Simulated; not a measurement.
Input

```
crystal:
  periodic: [false, false, false]
  atoms:
    - { symbol: O, position_ang: [-1.7503, -0.697, 1.378] }
    - { symbol: C, position_ang: [-1.7912, -0.1616, 0.2501] }
    - { symbol: Si, position_ang: [-0.3247, 0.7364, -0.3616] }
    - { symbol: B, position_ang: [1.2926, -0.4717, -0.3987] }
    - { symbol: O, position_ang: [1.6678, -1.1468, 0.8117] }
    - { symbol: H, position_ang: [-2.6589, -0.2291, -0.39] }
    - { symbol: H, position_ang: [0.0344, 1.8551, 0.563] }
    - { symbol: H, position_ang: [-0.5028, 1.2702, -1.7075] }
    - { symbol: H, position_ang: [1.7717, -0.6833, -1.3757] }
    - { symbol: H, position_ang: [2.26395, -0.05314, 0.10149] }
basis:
  gaussian: { orbitals: cc-pVDZ }
hamiltonian:
  xc: b3lyp
  dispersion: d4
relax:
  f_tol: 0.02
  max_steps: 50
output:
  orbitals: {}
```

Run with:

```sh
dft run input.yaml --threads 2 --pin off --max-ram 3072MiB --backend cpu --events-out ev --progress --plain --runs-dir out
```

The fields are those of the relaxed geometry.

Method: RKS B3LYP-D4/cc-pVDZ.

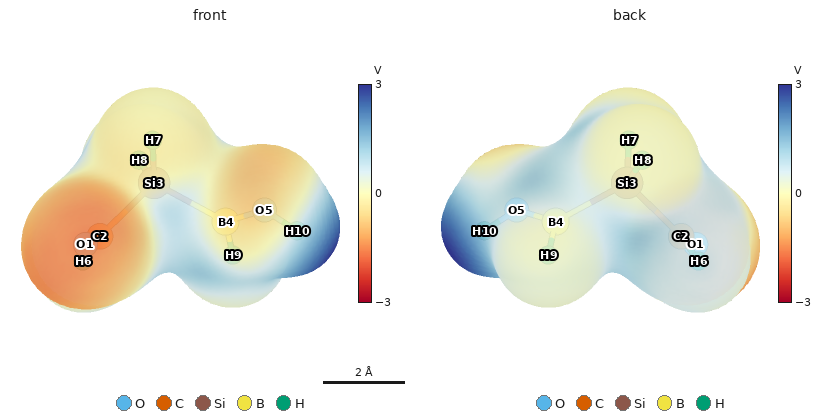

CH₅BO₂Si. The molecular electrostatic potential painted on the density surface at 0.002 e/bohr³, seen from the front and from behind; the colour scale runs from red (negative) to blue (positive).

> Describe the electrostatic potential map.

The most negative region (about −1.6 V) lies over O1, the most positive (about +2.9 V) over H10. O1 is a likely acceptor of a hydrogen bond.

The B3LYP-D4/cc-pVDZ relaxation behind this (10 atoms in its input) took 89 s of wall time on 2 threads of Intel Xeon Platinum 8488C (Sapphire Rapids), with a peak memory of 0.23 GiB. The host was shared with other jobs. The program was a development build.
